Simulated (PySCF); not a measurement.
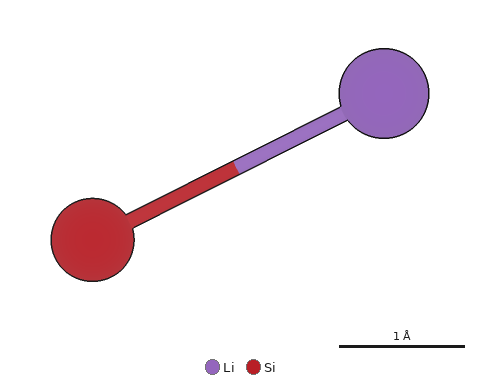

A diatomic species, drawn at its HF/aug-cc-pVDZ-DK/X2C (ROHF) bond length. Charge −1, triplet. Singly occupied orbitals: π↑↑. Program: PySCF 2.14.0; spin-free X2C-1e, Gaussian nucleus.

Give the equilibrium distance, the harmonic wavenumber and the dissociation energy to ground-configuration atoms with BLYP/aug-cc-pVDZ-DK/X2C (UKS); CCSD(T)/aug-cc-pVDZ-DK/X2C (ROHF); CCSD/aug-cc-pVDZ-DK/X2C (ROHF); HF/aug-cc-pVDZ-DK/X2C (ROHF); PBE0/aug-cc-pVDZ-DK/X2C (UKS); PBEsol/aug-cc-pVDZ-DK/X2C (UKS); r2SCAN/aug-cc-pVDZ-DK/X2C (UKS); revPBE/aug-cc-pVDZ-DK/X2C (UKS).

The species is LiSi(-).

```tsv
level	r_e (Å)	ω_e (cm⁻¹)	D_e (eV)
BLYP/aug-cc-pVDZ-DK/X2C (UKS)	2.558	337	1.29
CCSD(T)/aug-cc-pVDZ-DK/X2C (ROHF)	2.570	314	1.24
CCSD/aug-cc-pVDZ-DK/X2C (ROHF)	2.606	298	1.11
HF/aug-cc-pVDZ-DK/X2C (ROHF)	2.617	304	−0.17
PBE0/aug-cc-pVDZ-DK/X2C (UKS)	2.577	328	1.26
PBEsol/aug-cc-pVDZ-DK/X2C (UKS)	2.553	341	1.37
r2SCAN/aug-cc-pVDZ-DK/X2C (UKS)	2.575	333	1.29
revPBE/aug-cc-pVDZ-DK/X2C (UKS)	2.589	326	1.26
```

The run warned: large T1 diagnostic. The determinant isn't a pure spin state (⟨S²⟩ up to 2.70).
